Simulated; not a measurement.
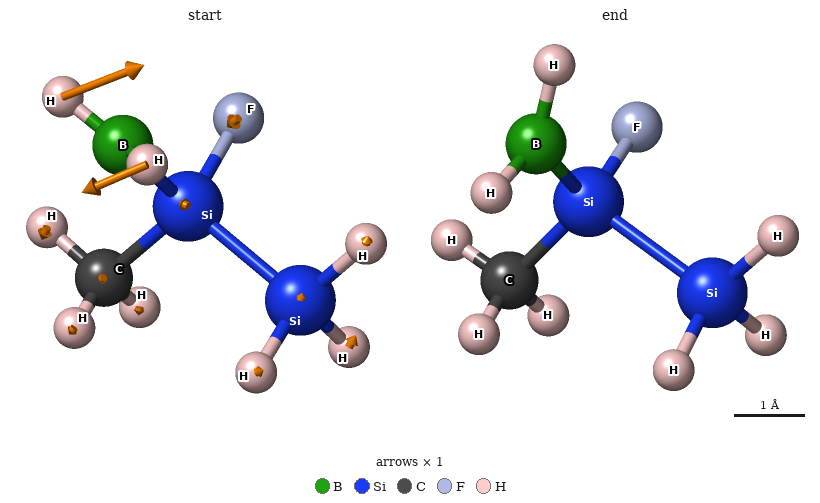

The structure of CH₈BFSi₂ (coarse preliminary run) before (left) and after (right) a relaxation, at one scale. The orange arrows give the displacements, at their true length.

Style: ball-and-stick. Shown from a free direction.

The start comes from a force field.

The calculation used RKS PBE-D4/def2-SVP. (force threshold 0.03 eV/Å; at most 200 steps)

**What changed between the two?**

An H atom moves most after the best rigid fit: 1.40 Å. Largest moves by element: H 1.40 Å, F 0.28 Å, Si 0.18 Å, C 0.11 Å, B 0.05 Å. Near-neighbour distances that change, for instance: Si–Si 2.246 → 2.383 Å, F–Si 1.747 → 1.657 Å, B–H 1.137 → 1.217 Å, C–H 1.169 → 1.109 Å. Bond angles that change, for instance: B–Si–Si 109.5° → 101.8°, H–B–H 125.5° → 118.0°, B–Si–F 107.3° → 114.3°. Among other motions, groups turn about B–Si by about 75°. After 13 accepted moves (15 points after the start) the energy has fallen by 67.5 kJ/mol. Largest force component: 2.5 eV/Å at the start, 0.027 eV/Å at the end. The line search rejected the trial steps at points 8, 11 of the run, counted from 0. The forces were under the threshold at step 12 (counted from 0), but the run went on from there. Cost: 21 s on 4 threads of Arm Neoverse V2, with other jobs on the host.
